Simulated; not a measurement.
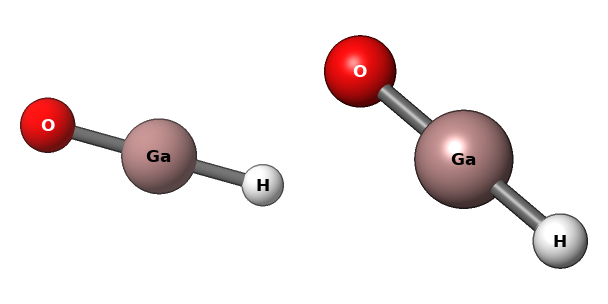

The same structure drawn twice, from different directions.

Identify the structure.

Formula GaHO. The point group is C∞v. All atoms lie on one line. Coordination: 1 Ga linear.

More results for the same structure follow; atom numbers are the same in all pictures, views and colours differ. The computed structure is the end point of a PBE0-D4/def2-TZVP optimisation.

**Geometry**

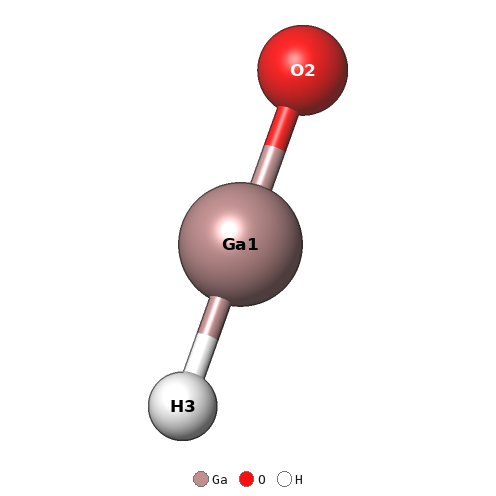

Give the bond lengths.

```tsv
bond	length (Å)
Ga1–O2	1.639
Ga1–H3	1.523
```

**Electronic properties**

Level of theory: RKS PBE0-D4/def2-TZVP.

Computed properties:

- dipole moment: 4.55 D
- harmonic zero-point energy: 24.5 kJ/mol

**Vibrations**

Harmonic vibrations computed with RKS PBE0-D4/def2-TZVP at a stationary point of the same level.

List the wavenumbers.

4 modes: 507, 507, 965, 2111 cm⁻¹.

**Charges**

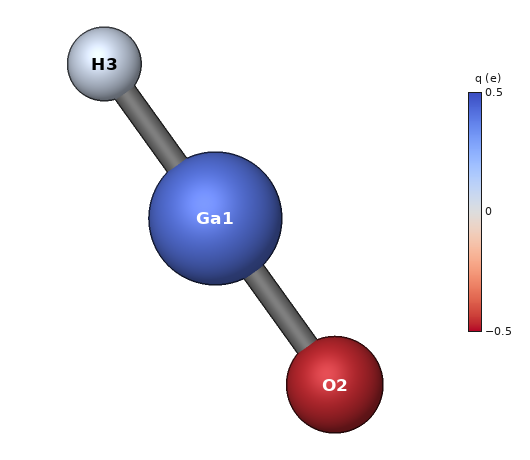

Atoms are coloured by their Mulliken charges. Level of theory: RKS PBE0-D4/def2-TZVP.

Give the Mulliken charges atom by atom.

```tsv
atom	value (e)
Ga1	0.41
O2	−0.47
H3	0.06
```

Mulliken values depend strongly on the basis set and can even reverse the polarity of a bond.

Wall times with 3 atoms in the input: PBE0-D4/def2-TZVP relaxation, 11 s; PBE0-D4/def2-TZVP vibrational analysis, 25 s. They ran on 4 threads of Intel Xeon at 2.5 GHz. Launch command: `dft run in.yaml --threads 4 --pin off --events-out ev --progress --plain --max-ram 9574MiB`. This isn't a like-for-like benchmark. The hosts were shared, and the program was a development build.
